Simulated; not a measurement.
## MgSi: geometry relaxation

- system: MgSi (2 atoms in the cell)
- method: DFT PBE, scalar-relativistic, plane waves, PAW, no spin polarisation

The structure was made by swapping elements on the sites of another compound; it need not be a known phase. It belongs to a series of runs on one base structure; here: caesium chloride type (Pm-3m, No. 221). Figures and captions count atoms from 1; the log counts them from 0 in places.

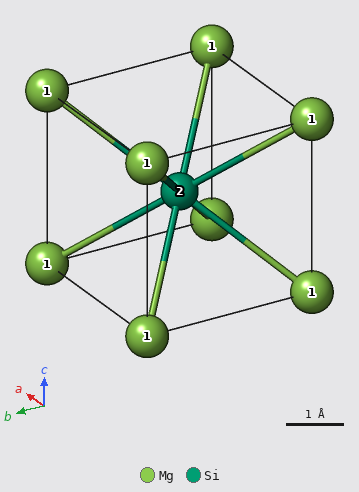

The structure as given in the input (ball-and-stick view of the cell of the calculation, seen at an oblique angle; atoms are numbered from 1 in the order of the input). Near neighbours in the crystal (not all of them lie inside the picture): Mg has 8 Si at 2.93 Å; Si has 8 Mg at 2.93 Å.

Input file:
```yaml
crystal:
  lattice:
    - [3.3881229995, 0.0, 0.0]
    - [0.0, 3.3881229995, 0.0]
    - [0.0, 0.0, 3.3881229995]
  atoms:
    - { symbol: Mg, position: [0.0, 0.0, 0.0] }
    - { symbol: Si, position: [0.5, 0.5, 0.5] }
basis:
  ecutwfc: 420
kpoints:
  mp_grid: { grid: [16, 16, 16] }
hamiltonian:
  xc: pbe
scf:
  occupations: { method: gaussian, width: 0.1 }
output:
  forces: true
  stress: true
  eigenvalues: true
relax:
  adjacent_minimum: "off"
  f_tol: 0.01
  max_steps: 80
  cell: { stress_tol: 0.05 }
```

Machine: 1 thread of Intel Xeon @ 2.50GHz (Skylake/Cascade Lake), 192 GiB of memory available, shared host.

Run as:
```bash
dft run input.yaml --threads 1 --pin off --max-ram 2560MiB --backend cpu --events-out ev --progress --plain --runs-dir out
```

Output:
```
Engine: dft, x86_64-unknown-linux-gnu
Pseudopotentials: kind: paw
Pseudopotential: Mg, paw, valence charge 10, recommended cutoff 420 eV (normal), Mg.paw
Pseudopotential: Si, paw, valence charge 4, recommended cutoff 420 eV (normal), Si.paw
Functional definition: PBE
  parameter kappa = 0.804
  parameter beta = 0.06672455060314922
  exchange = pbe_x(kappa = kappa, mu = beta*pi^2/3)
  correlation = pbe_c(beta = beta)
Crystal: 2 atoms, lattice volume = 38.894 Å³
Basis set: ecut = 420 eV, 751 PW (Γ), exchange–correlation on 48×48×48 points (8 copies of the dense FFT grid, shifted against one another)
Bands: 11, of which v1, the nominal top of the filled ones, is band 7 counted from 1 (6 counted from 0)
Symmetry: 48 space group operations
Space group: Pm-3m (ITA 221), of the structure as read, at distance tolerance 3.4e-5 Å
k-points: 165 of 4096
Non-local potential: Mg, projectors of the file, l = 0: 3, l = 1: 2, l = 2: 1
Non-local potential: Si, projectors of the file, l = 0: 2, l = 1: 2, l = 2: 2
PAW form: soft (Blöchl's): semilocal exchange-correlation on the pseudo side does not see the compensation charge
PAW one-centre angular grid: Mg, 110 points (default); XC on 64 Gauss nodes
PAW one-centre angular grid: Si, 110 points (default); XC on 64 Gauss nodes
Initial density: superposition of atomic densities (neutral atoms: chi_scale 0, normalization atom), corrected by the library's trained network
Initial wavefunctions: pseudopotential atomic-orbital guess
Functional: x = pbe(κ = 0.804, μ = 0.2195149727645171), c = pbe(β = 0.06672455060314922)
SCF iter   1: F=—  HF=-2559.248959 eV  |F-HF|=—  |Δ(HF+E_count)|=         —  Δρ=1.25e-3  dr2=1.08e-3  ethr=1.77e-3  ⟨swp⟩=5.3  Hψ=11291  notcnv=0
preconditioner: auto → none  [metal: Δε(μ)=0.038 eV  Ē_g=8.321 eV  σ=0.100 eV  W_gap=0.21  n_scr=6 (ndim 8)  ℏωp=14.6 eV  f_vac=0.000  D(μ)=0.95/eV (n_scr^D=6)  sad-step TF]
SCF iter   2: F=—  HF=-2559.248831 eV  |F-HF|=—  |Δ(HF+E_count)|=   1.28e-4  Δρ=4.01e-4  dr2=6.65e-5  ethr=7.72e-6  ⟨swp⟩=1.9  Hψ=3358  notcnv=0
SCF iter   3: F=—  HF=-2559.248841 eV  |F-HF|=—  |Δ(HF+E_count)|=   1.07e-5  Δρ=1.83e-4  dr2=2.04e-5  ethr=4.75e-7  ⟨swp⟩=1.1  Hψ=1800  notcnv=0
SCF iter   4: F=—  HF=-2559.248841 eV  |F-HF|=—  |Δ(HF+E_count)|=   4.68e-7  Δρ=4.66e-5  dr2=1.96e-6  ethr=1.46e-7  ⟨swp⟩=2.0  Hψ=2172  notcnv=0
iter 5 did not close the SCF: its close was put off for the readings that it lacked (scf_convergence_deferred on its scf_iter line)
SCF iter   5: F=-2559.248840 eV  HF=-2559.248840 eV  |F-HF|=5.24e-9  |Δ(HF+E_count)|=   7.42e-7  Δρ=4.17e-6  dr2=6.80e-9  ethr=1.40e-8  ⟨swp⟩=2.0  Hψ=2251  notcnv=0
SCF iter   6: F=-2559.248840 eV  HF=-2559.248840 eV  |F-HF|=1.21e-10  |Δ(HF+E_count)|=   2.47e-9  Δρ=5.70e-7  dr2=1.61e-10  ethr=4.86e-11  ⟨swp⟩=2.5  Hψ=6148  notcnv=0
SCF 1 converged in 6 iterations: F = -2559.248840 eV  dr2 = 1.61e-10
  greatest PAW one-centre occupation: 1.000 electrons in one spin orbital (limit 2), on the Mg atom at site 0 (counted from 0), in its partial waves of l = 0
relax step   1: F+E_penalty+E_count = -2559.24884003 eV  Δ(F+E_penalty+E_count) = +0.000e0 eV  max|allowed force component| = 2.547e-31 eV/Å  Δτ_max = 0.0000 Å  P = -3.550 GPa  Ω = 38.894 Å³  (6 SCF iters, dr2 threshold 1.00e-7 eV, accepted)
Crystal: 2 atoms, lattice volume = 35.973 Å³
Basis set: ecut = 420 eV, 739 PW (Γ), exchange–correlation on 48×48×48 points (8 copies of the dense FFT grid, shifted against one another)
Initial density: handed on by an earlier stage of this run
Initial wavefunctions: those handed on with the density
iter 1 solved again at ethr=1.50e-6 eV; its pass at ethr=3.10e-3 eV (dr2=2.10e-4 eV) is discarded
SCF iter   1: F=—  HF=-2559.279172 eV  |F-HF|=—  |Δ(HF+E_count)|=         —  Δρ=8.60e-4  dr2=2.13e-4  ethr=1.50e-6  ⟨swp⟩=2.1  Hψ=14987  notcnv=0
preconditioner: auto → none  [metal: Δε(μ)=0.032 eV  Ē_g=8.701 eV  σ=0.100 eV  W_gap=0.18  n_scr=6 (ndim 8)  ℏωp=15.2 eV  f_vac=0.000  D(μ)=0.84/eV (n_scr^D=6)]
SCF iter   2: F=—  HF=-2559.278762 eV  |F-HF|=—  |Δ(HF+E_count)|=   4.10e-4  Δρ=4.62e-4  dr2=6.03e-5  ethr=1.50e-6  ⟨swp⟩=2.0  Hψ=2971  notcnv=0
SCF iter   3: F=—  HF=-2559.278619 eV  |F-HF|=—  |Δ(HF+E_count)|=   1.43e-4  Δρ=5.43e-5  dr2=1.43e-6  ethr=4.31e-7  ⟨swp⟩=2.2  Hψ=2423  notcnv=0
SCF iter   4: F=-2559.278619 eV  HF=-2559.278619 eV  |F-HF|=1.63e-8  |Δ(HF+E_count)|=   5.73e-7  Δρ=9.93e-6  dr2=1.76e-8  ethr=1.43e-9  ⟨swp⟩=6.9  Hψ=9836  notcnv=0
SCF 2 converged in 4 iterations: F = -2559.278619 eV  dr2 = 1.76e-8
relax step   2: F+E_penalty+E_count = -2559.27861864 eV  Δ(F+E_penalty+E_count) = -2.978e-2 eV  max|allowed force component| = 5.855e-32 eV/Å  Δτ_max = 0.0000 Å  P = +0.580 GPa  Ω = 35.973 Å³  energy of the carried Pulay correction = +2.290e-4 eV  (4 SCF iters, dr2 threshold 2.00e-7 eV, accepted)
Crystal: 2 atoms, lattice volume = 36.356 Å³
iter 1 solved again at ethr=2.28e-7 eV; its pass at ethr=3.10e-3 eV (dr2=3.19e-5 eV) is discarded
SCF iter   1: F=—  HF=-2559.279243 eV  |F-HF|=—  |Δ(HF+E_count)|=         —  Δρ=1.20e-4  dr2=4.42e-6  ethr=2.28e-7  ⟨swp⟩=2.0  Hψ=13423  notcnv=0
preconditioner: auto → none  [metal: Δε(μ)=0.026 eV  Ē_g=8.649 eV  σ=0.100 eV  W_gap=0.14  n_scr=6 (ndim 8)  ℏωp=15.1 eV  f_vac=0.000  D(μ)=0.86/eV (n_scr^D=6)]
SCF iter   2: F=—  HF=-2559.279205 eV  |F-HF|=—  |Δ(HF+E_count)|=   3.76e-5  Δρ=6.42e-5  dr2=1.21e-6  ethr=3.16e-8  ⟨swp⟩=2.0  Hψ=2963  notcnv=0
SCF iter   3: F=-2559.279203 eV  HF=-2559.279203 eV  |F-HF|=2.38e-8  |Δ(HF+E_count)|=   2.55e-6  Δρ=7.68e-6  dr2=2.48e-8  ethr=1.43e-9  ⟨swp⟩=3.5  Hψ=7752  notcnv=0
SCF 3 converged in 3 iterations: F = -2559.279203 eV  dr2 = 2.48e-8
relax step   3: F+E_penalty+E_count = -2559.27920251 eV  Δ(F+E_penalty+E_count) = -5.839e-4 eV  max|allowed force component| = 7.396e-32 eV/Å  Δτ_max = 0.0000 Å  P = -0.060 GPa  Ω = 36.356 Å³  energy of the carried Pulay correction = +1.979e-4 eV  (3 SCF iters, dr2 threshold 2.00e-7 eV, accepted)
Crystal: 2 atoms, lattice volume = 36.320 Å³
iter 1 solved again at ethr=2.06e-9 eV; its pass at ethr=3.10e-3 eV (dr2=2.89e-7 eV) is discarded
SCF iter   1: F=—  HF=-2559.279242 eV  |F-HF|=—  |Δ(HF+E_count)|=         —  Δρ=1.29e-5  dr2=5.29e-8  ethr=2.06e-9  ⟨swp⟩=2.0  Hψ=13431  notcnv=0
preconditioner: auto → none  [metal: Δε(μ)=0.027 eV  Ē_g=8.654 eV  σ=0.100 eV  W_gap=0.15  n_scr=6 (ndim 8)  ℏωp=15.1 eV  f_vac=0.000  D(μ)=0.86/eV (n_scr^D=6)]
SCF iter   2: F=—  HF=-2559.279213 eV  |F-HF|=—  |Δ(HF+E_count)|=   2.92e-5  Δρ=5.67e-6  dr2=8.45e-9  ethr=6.52e-11  ⟨swp⟩=3.0  Hψ=7490  notcnv=0
SCF iter   3: F=-2559.279213 eV  HF=-2559.279213 eV  |F-HF|=6.52e-10  |Δ(HF+E_count)|=   1.78e-8  Δρ=1.11e-6  dr2=7.93e-10  ethr=6.03e-11  ⟨swp⟩=4.0  Hψ=5304  notcnv=0
SCF 4 converged in 3 iterations: F = -2559.279213 eV  dr2 = 7.93e-10
relax step   4: F+E_penalty+E_count = -2559.27921250 eV  Δ(F+E_penalty+E_count) = -9.997e-6 eV  max|allowed force component| = 1.643e-31 eV/Å  Δτ_max = 0.0000 Å  P = -0.001 GPa  Ω = 36.320 Å³  energy of the carried Pulay correction = +2.008e-4 eV  (3 SCF iters, dr2 threshold 9.13e-9 eV, accepted)
Initial wavefunctions: pseudopotential atomic-orbital guess (no wavefunctions were taken with the density)
iter 1 solved again at ethr=9.55e-7 eV; its pass at ethr=3.10e-3 eV (dr2=1.34e-4 eV) is discarded
SCF iter   1: F=—  HF=-2559.279082 eV  |F-HF|=—  |Δ(HF+E_count)|=         —  Δρ=2.76e-5  dr2=2.96e-8  ethr=9.55e-7  ⟨swp⟩=2.7  Hψ=15618  notcnv=0
eigensolver tolerance schedule: the retry pair's looser diagonalisation over-reported the residual by 4511.68 of it (diagonalisation noise at an unbounded share of the residual, at the tolerance the schedule requests for it); recorded, not acted on — ethr = c·dr2/N_el stays at c = 1.0e-1
preconditioner: auto → none  [metal: Δε(μ)=0.026 eV  Ē_g=8.654 eV  σ=0.100 eV  W_gap=0.15  n_scr=6 (ndim 8)  ℏωp=15.1 eV  f_vac=0.000  D(μ)=0.86/eV (n_scr^D=6)]
SCF iter   2: F=—  HF=-2559.279054 eV  |F-HF|=—  |Δ(HF+E_count)|=   2.83e-5  Δρ=1.34e-5  dr2=6.58e-9  ethr=2.12e-10  ⟨swp⟩=2.6  Hψ=3135  notcnv=0
SCF iter   3: F=—  HF=-2559.279054 eV  |F-HF|=—  |Δ(HF+E_count)|=   8.27e-8  Δρ=2.15e-6  dr2=3.32e-10  ethr=4.70e-11  ⟨swp⟩=2.0  Hψ=2840  notcnv=0
SCF iter   4: F=-2559.279054 eV  HF=-2559.279054 eV  |F-HF|=9.09e-11  |Δ(HF+E_count)|=   2.20e-9  Δρ=4.42e-7  dr2=1.02e-11  ethr=1.00e-12  ⟨swp⟩=4.1  Hψ=8247  notcnv=0
SCF 5 converged in 4 iterations: F = -2559.279054 eV  dr2 = 1.02e-11
relax step   5: F+E_penalty+E_count = -2559.27905406 eV  Δ(F+E_penalty+E_count) = +1.584e-4 eV  max|allowed force component| = 4.273e-31 eV/Å  Δτ_max = 0.0000 Å  P = -0.006 GPa  Ω = 36.320 Å³  stress off target by 5.63e-3 GPa  SCF on the basis re-selected at this cell (its energy is not comparable with the rows above)  (4 SCF iters)
```

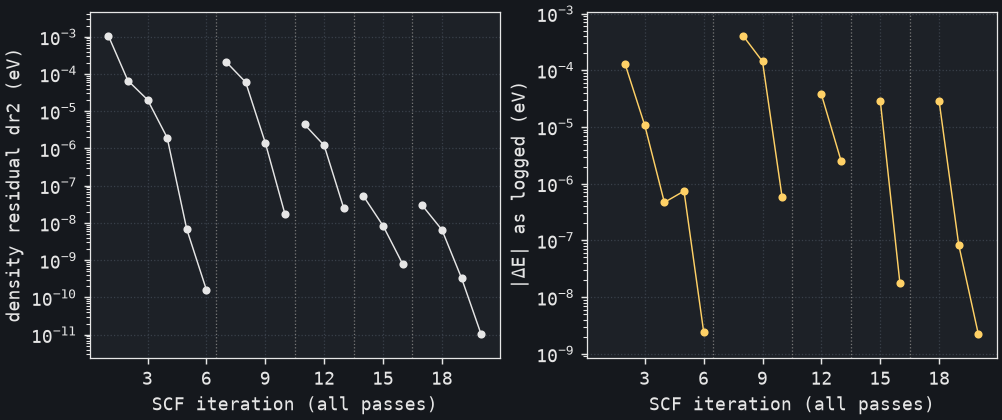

Convergence of the self-consistent field: density residual dr2 and size of the energy change against the SCF iteration. The dotted lines part the SCF passes of the relaxation: geometry steps, rejected trials and re-solves on a re-selected basis. The 5 passes take 3 to 6 iterations each, 20 in all.

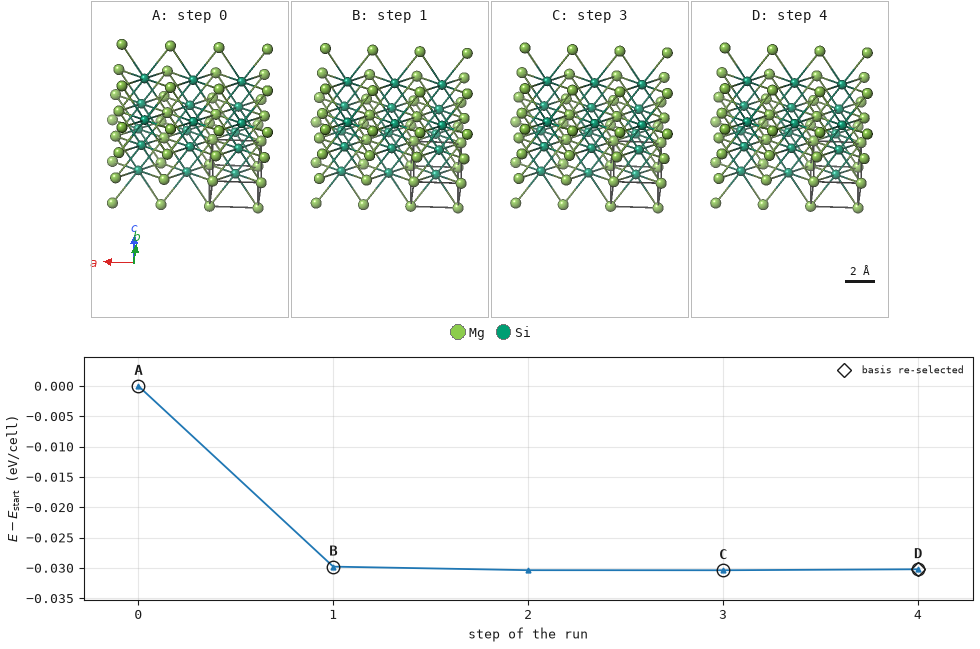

Frames of the relaxation (ball-and-stick view of the cell of the calculation, repeated 3 × 3 × 2, seen at an oblique angle) above the curves, on which the letters mark them (the first geometry is step 0 here and step 1 in the log).

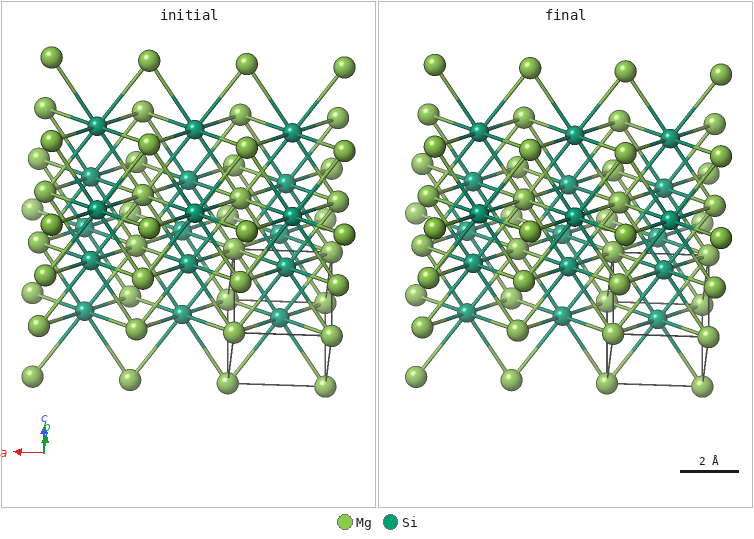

Before (left) and after (right) the relaxation, at one scale (ball-and-stick view of the cell of the calculation, repeated 3 × 3 × 2, seen at an oblique angle). After 3 geometry steps the energy has fallen by 30.4 meV per cell of the calculation. All forces vanish by symmetry, so only the cell relaxes. Pressure: −3.55 GPa at the start and −0.01 GPa at the end. The atoms keep their places relative to the cell (all moves are under 0.005 Å). The drawn cell changes as follows: a = b = c 3.388 → 3.312 Å (−2.3 %); the volume changes by −6.6 %. Among the contacts that change: Mg1–Si2 2.934 → 2.868 Å. The space group stays Pm-3m (No. 221). A last SCF at the same geometry on a re-selected plane-wave basis shifts the energy by +0.2 meV per cell of the calculation. (Atoms are counted from 1 in the order of the input.)

```
basis re-selected at this cell: Δ(F+E_penalty+E_count) = +1.584e-4 eV, ΔP = -0.005 GPa vs the last step (what re-selecting the basis moved, of the pressure what is left beyond the Pulay correction that the steps carried, after the strain that the cell walked since its last selection, with what the two solves' SCF thresholds leave and, on support functions, any second-order correction that the steps lacked; it is no measure of the basis error at this ecutwfc). This SCF's stress stands 5.63e-3 GPa from its target on what of the cell is left free (relax.cell.stress_tol is 5.00e-2 GPa) and its largest allowed force component is 4.27e-31 eV/Å (relax.f_tol is 1.00e-2 eV/Å): within both
SCF converged after 4 iterations
Free energy (F): -2559.279054 eV
Harris-Foulkes:  -2559.279054 eV  (|F-HF|=9.09e-11)
Internal energy: -2559.274764 eV  (E = F + TS)
E sigma→0 (E₀):  -2559.276909 eV
Entropy (-TS):   -0.004290 eV (-2.145 meV/atom)
Fermi energy:    7.795702 eV
--- Per-component energies (eV) ---
  E_band       = -326.367138
  E_kinetic    = 114.391752
  E_local      = -1654.721397  (includes V_loc(G=0)·N_el)
  E_nonlocal   = 121.541558
  E_hartree    = 603.156779
  E_xc         = -84.035342
  E_vxc        = -83.898713  (∫ρ·V_xc dr)
  E_paw        = -804.586663  (= ΣΔE_a)
  E_vpaw       = -29.993843  (= ΣTr[D̂ρ^β])
  E_aug_tail   = -0.000003  (compensation charges beyond the density's cutoff)
  E_ewald      = -855.021447
  E_smearing   = -0.004290  (= −TS)
  E_closure    = -0.000000  (closes the sum)
  Σ components = -2559.279054   (vs F -2559.279054, Δ=0.00e0)
--- Forces (eV/Å), atoms counted from 1 ---
  atom   1  Mg    -0.00000000    -0.00000000    -0.00000000
  atom   2  Si     0.00000000     0.00000000     0.00000000
  max |Σ_I F_I| component: 4.60e-31 eV/Å
--- Stress (GPa, compression-positive) ---
       -0.005629      -0.000000       0.000000
       -0.000000      -0.005629      -0.000000
        0.000000      -0.000000      -0.005629
  P = ⅓ Tr σ = -0.0056 GPa (-0.056 kbar)
--- Band table (eV; the first three rows and the last of 165) ---
  k-point 0: bands = ["-68.2626", "-35.0128", "-35.0128", "-35.0128", "-2.9915", "9.0910", "9.0910", "9.0910", "11.2807", "11.2807", "12.3405"]
  k-point 1: bands = ["-68.2626", "-35.0133", "-35.0128", "-35.0128", "-2.9425", "8.3924", "9.1288", "9.1288", "11.3323", "11.7393", "12.7077"]
  k-point 2: bands = ["-68.2625", "-35.0145", "-35.0127", "-35.0127", "-2.7965", "7.1809", "9.2409", "9.2409", "11.4867", "12.0971", "13.9353"]
  k-point 164: bands = ["-68.2609", "-35.0220", "-35.0220", "-35.0220", "3.5137", "5.8261", "5.8261", "5.8261", "8.7385", "8.7385", "8.7385"]
--- Relaxed structure (4 steps of the walk, 4 accepted, 1 SCFs on fresh bases) ---
  F+E_penalty+E_count = -2559.27905406 eV   max|allowed force component| = 4.273e-31 eV/Å   (the final SCF, on the basis selected at the relaxed cell)
  cell:  # Å, volume = 36.3199 Å³
    - [3.311678636143986, 9.62964972193618e-34, 2.5679065925163143e-34]
    - [9.62964972193618e-34, 3.311678636143986, 0.0]
    - [0.0, 0.0, 3.311678636143986]
  atoms:
    - { symbol: Mg, position: [1.5631980739325233e-34, 1.480301206378697e-37, 3.365815260566477e-50] }
    - { symbol: Si, position: [0.49999999999999994, 0.49999999999999994, 0.49999999999999994] }
```

Trajectory as extended XYZ (Å, eV, eV/Å), 5 frames, from step=1 to step=5:
```
2
Lattice="3.3881 0.0000 0.0000 0.0000 3.3881 0.0000 0.0000 0.0000 3.3881" Properties=species:S:1:pos:R:3:forces:R:3 step=1 energy=-2559.24884 pressure_GPa=-3.55
Mg    0.0000    0.0000    0.0000    0.0000   0.0000   0.0000
Si    1.6941    1.6941    1.6941    0.0000   0.0000   0.0000
2
Lattice="3.3011 0.0000 0.0000 0.0000 3.3011 0.0000 0.0000 0.0000 3.3011" Properties=species:S:1:pos:R:3:forces:R:3 step=2 energy=-2559.27862 pressure_GPa=0.58
Mg    0.0000    0.0000    0.0000    0.0000   0.0000   0.0000
Si    1.6505    1.6505    1.6505    0.0000   0.0000   0.0000
2
Lattice="3.3128 0.0000 0.0000 0.0000 3.3128 0.0000 0.0000 0.0000 3.3128" Properties=species:S:1:pos:R:3:forces:R:3 step=3 energy=-2559.27920 pressure_GPa=-0.06
Mg    0.0000    0.0000    0.0000    0.0000   0.0000   0.0000
Si    1.6564    1.6564    1.6564    0.0000   0.0000   0.0000
2
Lattice="3.3117 0.0000 0.0000 0.0000 3.3117 0.0000 0.0000 0.0000 3.3117" Properties=species:S:1:pos:R:3:forces:R:3 step=4 energy=-2559.27921 pressure_GPa=-0.00
Mg    0.0000    0.0000    0.0000    0.0000   0.0000   0.0000
Si    1.6558    1.6558    1.6558    0.0000   0.0000   0.0000
2
Lattice="3.3117 0.0000 0.0000 0.0000 3.3117 0.0000 0.0000 0.0000 3.3117" Properties=species:S:1:pos:R:3:forces:R:3 step=5 energy=-2559.27905 pressure_GPa=-0.01
Mg    0.0000    0.0000    0.0000    0.0000   0.0000   0.0000
Si    1.6558    1.6558    1.6558    0.0000   0.0000   0.0000
```

Results in brief:

```csv
quantity,value
outcome,converged
space group (tolerance 0.01 Å),Pm-3m (221)
electrons treated,14
free energy,−2559.2791 eV
Fermi energy,7.796 eV
gap on the k-point mesh,none (metallic)
pressure,−0.01 GPa
final volume,36.32 Å³
largest force (length of the vector) at the end,under 0.001 eV/Å
final cell,"a = 3.312 Å, b = 3.312 Å, c = 3.312 Å, α = 90.00°, β = 90.00°, γ = 90.00°"
wall time,25 s
peak memory,0.43 GiB
```
